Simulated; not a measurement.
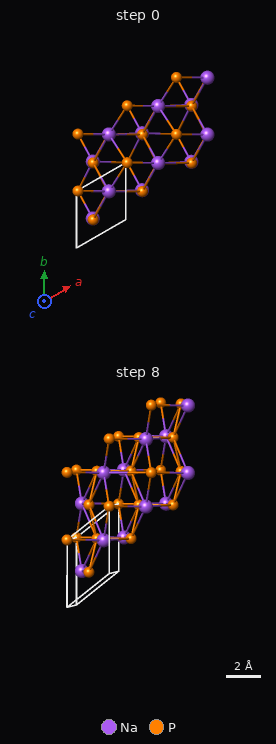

The structure of crystalline Na2P3 (built on the A-type sesquioxide_164 type) (coarse preliminary run) before (top) and after (bottom) a relaxation, at one scale.

The picture is a ball-and-stick view of the cell of the calculation, reduced to other axes, repeated 3 × 2 × 1 with one cell outlined, seen along the c axis. Lengths and directions refer to the drawn axes.

Method: DFT PBE, scalar-relativistic, plane waves, PAW. Settings: plane-wave cutoff 420 eV; k-point mesh 12 × 12 × 4; occupations gaussian; smearing width 0.1 eV; no spin polarisation; cell and atoms relaxed; force threshold 0.015 eV/Å; at most 120 steps.

Q: What changed between the two?

A: The run was cut off at its time limit before the relaxation converged, so the last structure is only a point on the way. After 8 geometry steps the energy has fallen by 0.351 eV per cell of the calculation. Largest force component: 0.46 eV/Å at the start, 0.078 eV/Å at the end. Pressure: 1.23 GPa at the start and −0.07 GPa at the end. The largest move relative to the cell is that of a Na atom, 0.44 Å roughly along [2 −1 0]. Largest moves by element: Na 0.44 Å, P 0.21 Å. The volume changes by −2.6 %, with a 3.400 → 3.229 Å (−5.0 %), b 3.405 → 4.036 Å (+18.5 %), c 10.306 → 9.965 Å (−3.3 %), α 89.7° → 91.2°, β 89.7° → 96.0°, γ 60.1° → 51.4°. Near-neighbour distances that change, for instance: Na–P 4.513 → 3.366 Å, Na–P 4.346 → 3.370 Å, Na–P 2.713 → 3.047 Å, Na–P 3.709 → 3.457 Å. Bond angles that change, for instance: P–P–P 100.4° → 122.2°, Na–P–Na 73.6° → 90.9°, P–Na–P 73.6° → 90.9°. The space group stays P1 (No. 1).

Cost: the PBE cell relaxation behind this (5 atoms in its input) was stopped at its time limit after 8.8 min of wall time on one thread of Intel Xeon Platinum 8375C (Ice Lake), with a peak memory of 0.83 GiB. The command was `dft run input.yaml --threads 1 --pin off --max-ram 2560MiB --backend cpu --events-out ev --progress --plain --runs-dir out`. The host was shared, and the program was a development build.
